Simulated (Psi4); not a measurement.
# C2H4 (SMILES [CH2][CH2]) at UMP2/pcseg-1 (density fitting, density fitting for correlation, sweep point 2)

What is the energy change on altering one bond length of C2H4 at UMP2/pcseg-1 (density fitting, density fitting for correlation, sweep point 2)? 

Program for the calculation: Psi4 1.11.

### 1 The structure to begin with

C2H4: 6 atoms, total charge 0, spin state triplet. SMILES: `[CH2][CH2]`. The coordinates come from a GFN2-xTB relaxation.

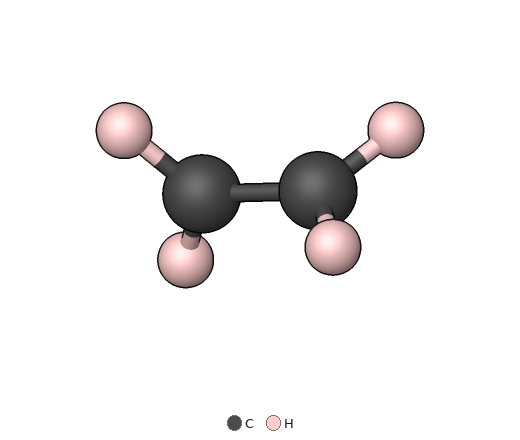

Viewed from a chosen angle; carbon dark grey, hydrogen pink.

### 2 The energy at UMP2/pcseg-1 (density fitting, density fitting for correlation, sweep point 2)

input.inp

```
memory 1600 mb

molecule system {
  0 3
  C     -0.163600    -0.682450    -0.099890
  C      0.165950     0.682780     0.091800
  H     -1.183560    -1.010810    -0.236620
  H      0.588590    -1.457930    -0.094630
  H      0.393070     1.338980    -0.735770
  H      0.199560     1.129430     1.075110
  symmetry c1
}

set reference uhf
set puream true
set scf_type df
set num_frozen_docc 2
set maxiter 150

energy("mp2/pcseg-1")
```

The run is started by

```sh
psi4 -n 1 input.inp input.out
```

input.out:

```text
Psi4 1.11 release

   => Loading Basis Set <=

    Name: PCSEG-1
    Role: ORBITAL
    Keyword: BASIS

         ---------------------------------------------------------
                                   SCF
                              UHF Reference
                        1 Threads,   1525 MiB Core
         ---------------------------------------------------------

  ==> Geometry <==

    Molecular point group: c1
    Full point group: C1

    Geometry (in Angstrom), charge = 0, multiplicity = 3:

[... 93 lines left out ...]
                           Total Energy        Delta E     RMS |[F,P]|
[... 4 lines left out ...]
   @DF-UHF iter   3:   -77.94048086256716   -1.08400e-02   8.19510e-04 ADIIS/DIIS
[... 3 lines left out ...]
   @DF-UHF iter   7:   -77.94362184244230   -2.82813e-06   6.97510e-06 DIIS
[... 3 lines left out ...]
   @DF-UHF iter  11:   -77.94362208683280   -4.00746e-12   1.13117e-08 DIIS
[... 6 lines left out ...]
   @S^2 Expected:                2.000000000E+00
[... 35 lines left out ...]
    Final Occupation by Irrep:
[... 12 lines left out ...]
    Two-Electron Energy =                  57.5702133662061470
[... 26 lines left out ...]
 Dipole Z            :         -0.0126782            0.0194803            0.0068021
[... 31 lines left out ...]
	-----------------------------------------------------------
	 ==================> DF-MP2 Energies <====================
	-----------------------------------------------------------
	 Reference Energy          =     -77.9436220868332583 [Eh]
	 Singles Energy            =      -0.0000000000000000 [Eh]
	 Same-Spin Energy          =      -0.0514187176942420 [Eh]
	 Opposite-Spin Energy      =      -0.1844883625242570 [Eh]
	 Correlation Energy        =      -0.2359070802184990 [Eh]
	 Total Energy              =     -78.1795291670517543 [Eh]
	-----------------------------------------------------------
	 ================> DF-SCS-MP2 Energies <==================
	-----------------------------------------------------------
	 SCS Same-Spin Scale       =       0.3333333333333333 [-]
	 SCS Opposite-Spin Scale   =       1.2000000000000000 [-]
	 SCS Same-Spin Energy      =      -0.0171395725647473 [Eh]
	 SCS Opposite-Spin Energy  =      -0.2213860350291083 [Eh]
	 SCS Correlation Energy    =      -0.2385256075938557 [Eh]
	 SCS Total Energy          =     -78.1821476944271154 [Eh]
	-----------------------------------------------------------

	total time  =          0 seconds =       0.00 minutes

    Psi4 run time: 0:00:01.43
```

Wall time 2.8 s (1 thread of Intel Xeon Platinum 8259CL at 2.50GHz (Skylake/Cascade Lake), shared host); peak memory 0.19 GiB.

### 3 The distorted shape

job.in

```
memory 1600 MB

molecule {
  0 3
  C     -0.180406    -0.905783    -0.591563
  C      0.149144     0.459447    -0.399873
  H     -1.200366    -1.234143    -0.728293
  H      0.571784    -1.681263    -0.586303
  H      0.376264     1.115647    -1.227443
  H      0.199560     1.129430     1.075110
  units angstrom
  symmetry c1
}

set basis pcseg-1
set reference uhf
set puream true
set scf_type df
set num_frozen_docc 2
set maxiter 150

energy("mp2")
```

The run is started by

```sh
psi4 -n 1 job.in job.out
```

job.out:

```text
Psi4 1.11 release

   => Loading Basis Set <=

    Name: PCSEG-1
    Role: ORBITAL
    Keyword: BASIS

         ---------------------------------------------------------
                                   SCF
                              UHF Reference
                        1 Threads,   1525 MiB Core
         ---------------------------------------------------------

  ==> Geometry <==

    Molecular point group: c1
    Full point group: C1

    Geometry (in Angstrom), charge = 0, multiplicity = 3:

[... 97 lines left out ...]
   @DF-UHF iter   2:   -77.83732092235351   -7.89805e-02   3.25692e-03 ADIIS/DIIS
[... 4 lines left out ...]
   @DF-UHF iter   7:   -77.85982476570970   -1.28412e-05   2.67735e-05 DIIS
[... 4 lines left out ...]
   @DF-UHF iter  12:   -77.85984829892109   -1.65065e-07   9.61109e-07 DIIS
[... 4 lines left out ...]
   @DF-UHF iter  17:   -77.85984830762486   -2.81375e-12   8.39945e-09 DIIS
[... 7 lines left out ...]
   @S   Expected:                1.000000000E+00
[... 45 lines left out ...]
    One-Electron Energy =                -165.0264562279588176
[... 27 lines left out ...]
 Dipole Z            :         -0.6510502            0.4141206           -0.2369296
[... 31 lines left out ...]
	-----------------------------------------------------------
	 ==================> DF-MP2 Energies <====================
	-----------------------------------------------------------
	 Reference Energy          =     -77.8598483076248584 [Eh]
	 Singles Energy            =      -0.0000000000000000 [Eh]
	 Same-Spin Energy          =      -0.0519224940228774 [Eh]
	 Opposite-Spin Energy      =      -0.1901177680954330 [Eh]
	 Correlation Energy        =      -0.2420402621183104 [Eh]
	 Total Energy              =     -78.1018885697431671 [Eh]
	-----------------------------------------------------------
	 ================> DF-SCS-MP2 Energies <==================
	-----------------------------------------------------------
	 SCS Same-Spin Scale       =       0.3333333333333333 [-]
	 SCS Opposite-Spin Scale   =       1.2000000000000000 [-]
	 SCS Same-Spin Energy      =      -0.0173074980076258 [Eh]
	 SCS Opposite-Spin Energy  =      -0.2281413217145196 [Eh]
	 SCS Correlation Energy    =      -0.2454488197221454 [Eh]
	 SCS Total Energy          =     -78.1052971273470007 [Eh]
	-----------------------------------------------------------

	total time  =          0 seconds =       0.00 minutes

    Psi4 run time: 0:00:01.31
```

It took 2.6 s on 1 thread of Intel Xeon Platinum 8259CL at 2.50GHz (Skylake/Cascade Lake), shared host; peak memory 0.19 GiB.

### 4 Summary of results

Level: UMP2/pcseg-1 (density fitting, density fitting for correlation, sweep point 2), 2 core orbitals frozen.

| quantity | value |
| --- | --- |
| first shape: total energy | -78.17953 Eh |
| first shape: HOMO energy (Hartree–Fock orbitals) (highest over α and β) | -9.67 eV |
| first shape: LUMO energy (Hartree–Fock orbitals) (lowest over α and β) | 3.48 eV |
| first shape: correlation energy (2 core orbitals frozen) | -235.9 mEh |
| first shape: ⟨S²⟩ | 2.010 |
| distorted shape: total energy | -78.10189 Eh |
| distorted shape: HOMO energy (Hartree–Fock orbitals) (highest over α and β) | -9.50 eV |
| distorted shape: LUMO energy (Hartree–Fock orbitals) (lowest over α and β) | 2.37 eV |
| distorted shape: correlation energy (2 core orbitals frozen) | -242.0 mEh |
| distorted shape: ⟨S²⟩ | 2.035 |
| energy change with the C2–H6 bond stretched from 1.081 to 1.621 Å | 2.113 eV |

What this shows: With the C2–H6 bond stretched from 1.081 to 1.621 Å the energy rises by 2.11 eV (204 kJ/mol). The first shape isn't relaxed at this level, so the change isn't measured from a minimum.
